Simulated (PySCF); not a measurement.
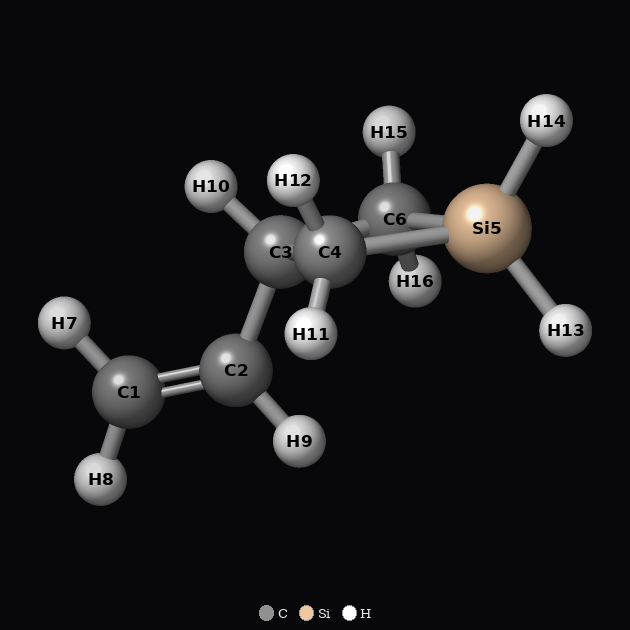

The computed structure is the end point of a GFN2-xTB optimisation. No frequency run is at hand to confirm it as a minimum. Method: B3LYP/pcJ-1 indirect spin-spin coupling, non-relativistic, gas phase (PySCF 2.14.0). Isotopes: 13C, 1H, 29Si.

Give the spin–spin coupling constants of these pairs, with the number of bonds between them: C4/Si5, Si5/C6, Si5/H13, Si5/H16, Si5/H11, Si5/H15, C2/Si5, Si5/H10.

```tsv
pair	bonds apart	J (Hz)
C4, Si5	1	−41.7
Si5, C6	1	−41.7
Si5, H13	1	−211.9
Si5, H16	2	5.7
Si5, H11	2	5.7
Si5, H15	2	5.6
C2, Si5	3	−1.6
Si5, H10	3	−11.8
```

The geometry is semi-empirical. Around Si such bond lengths and angles can be off by a tenth of an ångström or more and by several degrees, and values that hang on the shape move with them.

Time and hardware: the B3LYP/pcJ-1 indirect spin-spin coupling run behind this (16 atoms in its input) took 70 s of wall time on one thread of Arm Neoverse V1, with a peak memory of 1.1 GiB. The host was shared with other jobs.
